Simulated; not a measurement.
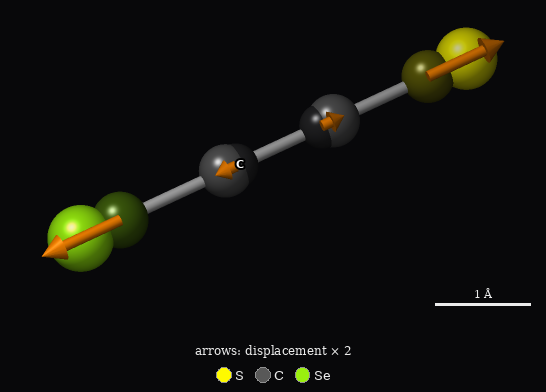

A relaxation of C$_{2}$SeS. The starting structure is drawn faded, the final one solid; orange arrows show the displacements, 2 times their true length. The two geometries are superimposed by the best rigid fit.

A ball-and-stick model, seen from a free direction.



The calculation used an electronic-structure code, RKS PBE-D4/def2-SVP.

Input file:
```yaml
crystal:
  periodic: [false, false, false]
  atoms:
    - {symbol: S, position_ang: [1.127422, -0.782406, 1.184550]}
    - {symbol: C, position_ang: [0.338516, -0.234781, 0.355541]}
    - {symbol: C, position_ang: [-0.302317, 0.210021, -0.317921]}
    - {symbol: Se, position_ang: [-1.163622, 0.807166, -1.222171]}
basis:
  gaussian: {orbitals: def2-SVP}
hamiltonian: {xc: pbe, dispersion: d4}
relax: {f_tol: 0.03, max_steps: 250}
```

Command:
```bash
dft run in.yaml --threads 2 --pin off --events-out ev --progress --plain --max-ram 4352MiB
```

What did the optimiser do to the structure, and how much energy did it gain?

After 5 geometry steps the energy has fallen by 13.208 eV. The largest force component goes from 25 to 0.027 eV/Å. The largest move after the best rigid fit is that of Se4, 0.47 Å. Largest moves by element: Se 0.47 Å, S 0.46 Å, C 0.14 Å. Some distances before and after: C2–Se4 2.415 → 3.021 Å, S1–C3 2.299 → 2.881 Å, C3–Se4 1.384 → 1.732 Å, S1–C2 1.269 → 1.591 Å. The run took 2.1 min on 2 threads of Arm Neoverse V2, on a shared host.
